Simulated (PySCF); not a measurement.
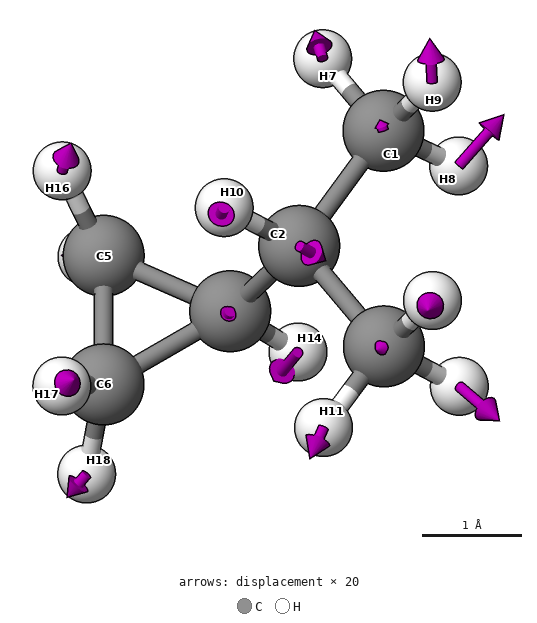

This is a relaxation of C₆H₁₂. The starting structure is drawn; purple arrows show the displacements, magnified 20 times. The two geometries are superimposed by the best rigid fit.

The picture is a ball-and-stick view, seen at a tilt.

The start comes from GFN2-xTB.

All numbers below come from PBE0-D3(BJ)/def2-SVP geometry optimisation, gas phase in PySCF. 

> Which element moves most?

Hydrogen: up to 0.036 Å, against 0.022 Å for carbon.

> Describe the change and its energy.

The largest moves after the best rigid fit, 0.036 Å, are those of H atoms. Largest moves by element: H 0.036 Å, C 0.022 Å. Some distances before and after: C–H 1.080 → 1.094 Å, C–H 1.096 → 1.106 Å. After 3 geometry steps the energy has fallen by 1.10 kcal/mol. The largest force component goes from 0.62 to 0.0055 eV/Å.

Timing: the PBE0-D3(BJ)/def2-SVP geometry optimisation behind this (18 atoms in its input) took 29 s on one thread (processor not recorded).
